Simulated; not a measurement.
# Cs on Al(110): the work function

The potential energy of an electron, averaged over planes parallel to the surface, for a clean slab of Al(110) and one with Cs on its upper face (PBEsol). Zero is each slab's Fermi level.

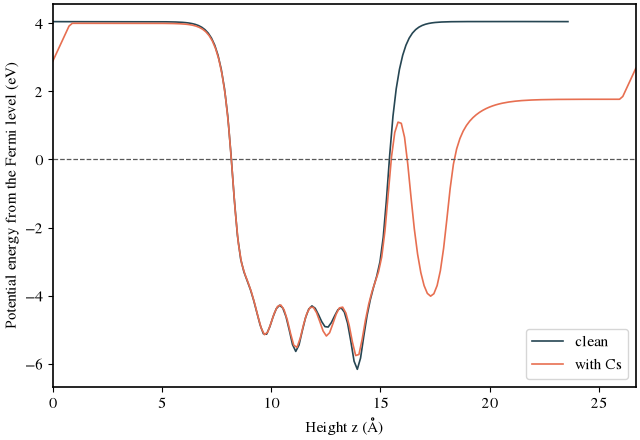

There is one Cs atom to 23.2 Å² of surface. Cs lowers the work function of the covered face from 4.05 to 1.77 eV; the bare lower face of the same slab stays at 4.00 eV. A drop means that the layer carries a dipole with its positive end outwards, of 0.29 e Å for each adsorbate. The slopes at the cell's edges are the counter-step of the dipole correction.

Unless a measurement is named, the values are calculated.

Wall times of the underlying runs (PBEsol, cutoff 420 eV), all on 4 threads of Arm Neoverse V1, shared host:

| run | formula | atoms | k-mesh | wall time |
| --- | --- | --- | --- | --- |
| relaxation of atoms | Al | 5 | 8×10×1 | 7.3 s |
| relaxation of atoms and DOS | CsAl10 | 22 | 4×5×1 | 3 min |
